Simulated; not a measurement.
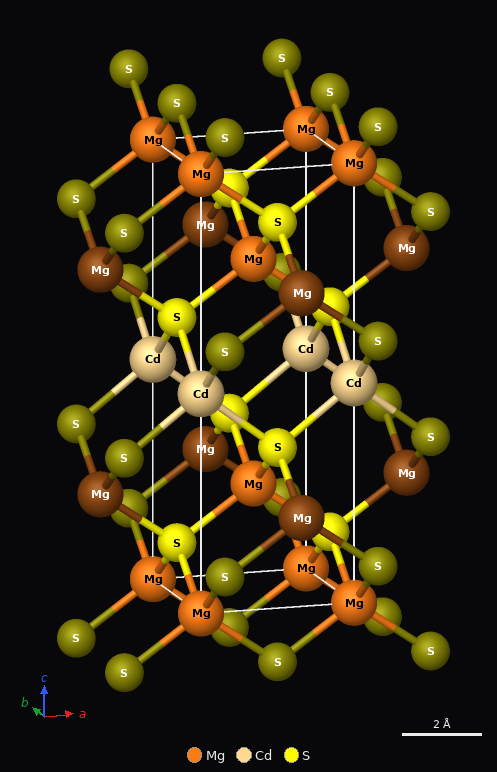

An orthographic ball-and-stick view of the structure, slightly off an axis. The parallelepiped is the conventional unit cell. Periodic images bonded to atoms of the box are shown as well, in fainter colours.

Mg$_{3}$CdS$_{4}$, space group P-4m2 (No. 115), a = 4.077 Å, b = 4.077 Å, c = 11.460 Å, α = 90.00°, β = 90.00°, γ = 90.00°. Starting structure: a structure type filled with these elements by a generator (whether the compound takes this form wasn't checked). Earlier steps of the study may have refined or changed the cell and positions. A calculation with the program used it as input.

This one geometry was computed with an electronic-structure code (DFT, plane waves, PAW) at three levels of theory: LDA, r2SCAN and PBE.

Which level gives the highest pressure at this volume, and what does that say about its equilibrium volume?

Answer. Highest: PBE (0.0 GPa), which points to the largest equilibrium volume. Lowest, with the smallest volume: LDA (-3.5 GPa). Levels within 0.5 GPa of each other can't be told apart.

How does the band gap change with the level of theory?

Answer. LDA: a gap of 2.27 eV, direct; PBE: a gap of 2.53 eV, direct; r2SCAN: a gap of 3.09 eV, direct.

Collect the results in a table.

Answer.
| level | cutoff (eV) | k-mesh of the run's cell | gap (eV) | pressure (GPa) |
| --- | --- | --- | --- | --- |
| LDA | 420 | 6×6×2 | 2.27 | -3.5 |
| r2SCAN | 500 | 6×6×2 | 3.09 | -1.2 |
| PBE | 420 | 6×6×2 | 2.53 | 0.0 |

Gaps are taken on the k-mesh, the band path or extra points of each run.

Wall time of the runs with 8 atoms in the input: PBE single point, 1.7 min; LDA single point, 1.8 min; r2SCAN single point, 2.1 min. They ran on one thread of Intel Xeon 6975P-C (Granite Rapids). Launch command: `dft run input.yaml --threads 1 --pin off --max-ram 2560MiB --backend cpu --events-out ev --progress --plain --runs-dir out`. The times give a sense of scale, and aren't a controlled comparison. The hosts were shared with other jobs. The program was a development build.
